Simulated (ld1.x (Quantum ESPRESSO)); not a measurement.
# Ho: generating and testing a TM potential

Do these settings give a usable potential? It is generated, then checked for transferability, scattering, ghosts and hardness.

The numbers are computed with ld1.x (Quantum ESPRESSO) 7.5 (PBE, scalar-relativistic, spin-unpolarised reference atom).

**1. Starting point**

The settings as typed:

```
element                        : holmium (Ho, Z = 67)
type                           : norm-conserving Troullier–Martins (Kleinman–Bylander form)
frozen core                    : [Kr] 4d10
valence charge                 : 21
reference configuration        : 4f11 5s2 5p6 5d0 6s2 6p0
partial waves                  : 5s (bound): rc 1.30 bohr; 5d (bound, empty): rc 0.70 bohr; 4f (bound): rc 1.25 bohr; 5p (bound): rc 1.45 bohr
occupied shells without a wave : 6s
local potential                : the p channel
core correction                : not asked for
```

An earlier all-electron run gives the scale for the radii.

All-electron outer shells of the reference configuration (PBE, scalar-relativistic, ld1.x):

```tsv
shell	level (eV)	outermost node (bohr)	outermost maximum (bohr)
4p	-302.99	0.27	0.51
4d	-159.15	0.25	0.53
5s	-50.38	0.61	1.14
5p	-25.87	0.66	1.29
6s	-3.79	1.55	3.43
4f	-3.14	–	0.53
6p	-1.15	1.90	4.75
5d	-1.04	0.75	2.11
```

**2. The generation run**

Contents of Ho.in:

```
 &input
   title='Ho', zed=67., rel=1, dft='PBE', iswitch=3,
   config='[Xe] 4f11 5d0 6s2 6p0',
   nld=4, rlderiv=1.60, eminld=-6.0, emaxld=5.0, deld=0.02
 /
 &inputp
   pseudotype=2, tm=.true., lloc=1,
   nlcc=.false.,
   file_pseudopw='Ho.UPF', file_wfcaegen='ae.wfc', file_wfcncgen='nc.wfc', file_beta='beta', file_chi='chi'
 /
4
5S  1  0   2.00   0.00  1.30  1.30  0.0
5D  3  2   0.00   0.00  0.70  0.70  0.0
4F  4  3  11.00   0.00  1.25  1.25  0.0
5P  2  1   6.00   0.00  1.45  1.45  0.0
 &test
   configts(1)='4f11 5s2 5p6 5d0 6s2 6p0'
 /
```

The run is started by

```sh
$ ld1.x < Ho.in > Ho.out
```

What the program wrote to Ho.out (without the banner and most projector matrices):

```text
     Program LD1 v.7.5
     --------------------------- All-electron run ----------------------------

     Ho
     scalar relativistic calculation

     atomic number is 67.00
     dft =PBE   lsd =0 sic =0 latt =0  beta=0.20 tr2=1.0E-14
     Exchange-correlation= PBE
                           (   1   4   3   4   0   0   0)
     mesh =1265 r(mesh) =  99.01857 a.u. xmin = -7.00 dx = 0.01250
     1 Ry =  13.60569312 eV, c = 137.03599908

     n l     nl                  e(Ry)          e(Ha)          e(eV)
     1 0     1S 1( 2.00)     -4079.2450     -2039.6225    -55500.9551
     2 0     2S 1( 2.00)      -682.3114      -341.1557     -9283.3201
     2 1     2P 1( 6.00)      -604.4129      -302.2064     -8223.4560
     3 0     3S 1( 2.00)      -152.3901       -76.1951     -2073.3734
     3 1     3P 1( 6.00)      -128.5900       -64.2950     -1749.5567
     4 0     4S 1( 2.00)       -30.0998       -15.0499      -409.5280
     4 1     4P 1( 6.00)       -22.2694       -11.1347      -302.9907
     3 2     3D 1(10.00)       -98.4148       -49.2074     -1339.0017
     5 0     5S 1( 2.00)        -3.7025        -1.8513       -50.3753
     5 1     5P 1( 6.00)        -1.9011        -0.9505       -25.8656
     4 2     4D 1(10.00)       -11.6975        -5.8488      -159.1532
     4 3     4F 1(11.00)        -0.2309        -0.1155        -3.1421
     5 2     5D 1( 0.00)        -0.0766        -0.0383        -1.0416
     6 0     6S 1( 2.00)        -0.2784        -0.1392        -3.7880
     6 1     6P 1( 0.00)        -0.0843        -0.0421        -1.1463

     final scf error:  9.4E-15 reached in  24 iterations

     Etot =  -25232.704068 Ry,  -12616.352034 Ha, -343308.428208 eV

     Ekin =   27292.082600 Ry,   13646.041300 Ha,  371327.700541 eV
     Encl =  -61840.447780 Ry,  -30920.223890 Ha, -841382.155079 eV
     Eh   =    9856.161961 Ry,    4928.080980 Ha,  134099.915006 eV
     Exc  =    -540.500848 Ry,    -270.250424 Ha,   -7353.888677 eV

     normalization and overlap integrals

     s(1S/1S) =  1.000000  <r> =   0.0207  <r2> =    0.0006  r(max) =   0.0132
     s(2S/2S) =  1.000000  <r> =   0.0881  <r2> =    0.0092  r(max) =   0.0749
     s(2P/2P) =  1.000000  <r> =   0.0781  <r2> =    0.0074  r(max) =   0.0605
     s(3S/3S) =  1.000000  <r> =   0.2298  <r2> =    0.0604  r(max) =   0.2113
     s(3P/3P) =  1.000000  <r> =   0.2289  <r2> =    0.0607  r(max) =   0.2086
     s(4S/4S) =  1.000000  <r> =   0.5188  <r2> =    0.3038  r(max) =   0.4821
     s(4P/4P) =  1.000000  <r> =   0.5501  <r2> =    0.3443  r(max) =   0.5068
     s(3D/3D) =  1.000000  <r> =   0.2079  <r2> =    0.0507  r(max) =   0.1687
     s(5S/5S) =  1.000000  <r> =   1.2768  <r2> =    1.8375  r(max) =   1.1420
     s(5P/5P) =  1.000000  <r> =   1.5214  <r2> =    2.6430  r(max) =   1.2941
     s(4D/4D) =  1.000000  <r> =   0.5964  <r2> =    0.4131  r(max) =   0.5261
     s(4F/4F) =  1.000001  <r> =   0.8561  <r2> =    1.0316  r(max) =   0.5261
     s(5D/5D) =  1.000000  <r> =   3.5967  <r2> =   16.9538  r(max) =   2.1071
     s(6S/6S) =  1.000000  <r> =   4.0657  <r2> =   18.8738  r(max) =   3.4308
     s(6P/6P) =  1.000000  <r> =   5.9222  <r2> =   40.6555  r(max) =   4.7484

     ------------------------ End of All-electron run ------------------------

     --------------------- Generating NC pseudopotential ---------------------

      Generating local pot.: lloc=1, matching radius rcloc =   1.4500

      Wfc   5S  rcut= 1.310  Using Troullier-Martins method

      Wfc   5D  rcut= 0.701  Using Troullier-Martins method

      Wfc   4F  rcut= 1.246  Using Troullier-Martins method

     ------------------- End of pseudopotential generation -------------------

     [... the all-electron block is printed once more ...]


     Computing logarithmic derivative in   1.59055

       Warning: n=3, l=2 expected 0 nodes, found 1
       Setting wfc to zero for this iteration
       (This warning will only be printed once per wavefunction)

       Warning: n=3, l=1 expected 1 nodes, found 0
       Setting wfc to zero for this iteration
       (This warning will only be printed once per wavefunction)

     Computing logarithmic derivative in   1.59055
     Computing the partial wave expansion
     R is outside the sphere for l=    0 j= 0.00
       no projector for channel:   1
     R is outside the sphere for l=    2 j= 0.00
     R is outside the sphere for l=    3 j= 0.00

     ---------------------- Testing the pseudopotential ----------------------

     Ho
     scalar relativistic calculation

     atomic number is 67.00   valence charge is 21.00
     dft =PBE   lsd =0 sic =0 latt =0  beta=0.20 tr2=1.0E-14
     mesh =1265 r(mesh) =  99.01857 xmin = -7.00 dx = 0.01250

     n l     nl             e AE (Ry)        e PS (Ry)    De AE-PS (Ry)
     4 3     4F   1(11.00)       -0.23094       -0.23093       -0.00001
     1 0     5S   1( 2.00)       -3.70252       -3.70256        0.00005
     2 1     5P   1( 6.00)       -1.90109       -1.90111        0.00002
     3 2     5D   1( 0.00)       -0.07655       -0.07655        0.00000
     2 0     6S   1( 2.00)       -0.27842       -0.28525        0.00683  !
     3 1     6P   1( 0.00)       -0.08425       -0.02528       -0.05898  !

     eps = 7.7E-15  iter = 16

     Etot =  -25232.704068 Ry,  -12616.352034 Ha, -343308.428208 eV
     Etotps =  -328.051819 Ry,    -164.025910 Ha,   -4463.372379 eV

     Ekin =     371.018771 Ry,     185.509385 Ha,    5047.967535 eV
     Encl =    -662.077554 Ry,    -331.038777 Ha,   -9008.024025 eV
     Ehrt =     315.939850 Ry,     157.969925 Ha,    4298.580649 eV
     Ecxc =     -32.419359 Ry,     -16.209680 Ha,    -441.087852 eV
     Epseu=    -320.513527 Ry,    -160.256763 Ha,   -4360.808686 eV

     ---------------------- End of pseudopotential test ----------------------
```

It took 4 s on 1 thread of Intel Xeon 6975P-C, shared host. This counts the later configuration tests of the new file too.

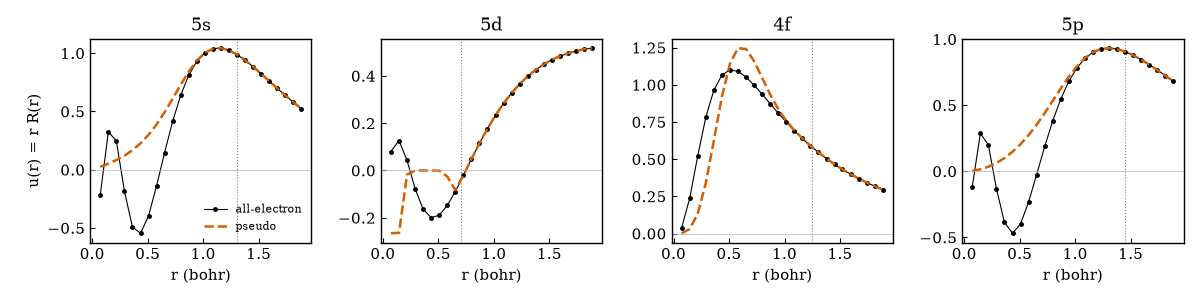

All-electron and pseudo partial waves (5s, 5d, 4f, 5p), with the matching radii dotted. The curves join 26 sampled radii, too few to resolve the innermost nodes.

(Part 1 of 2 ends here.)
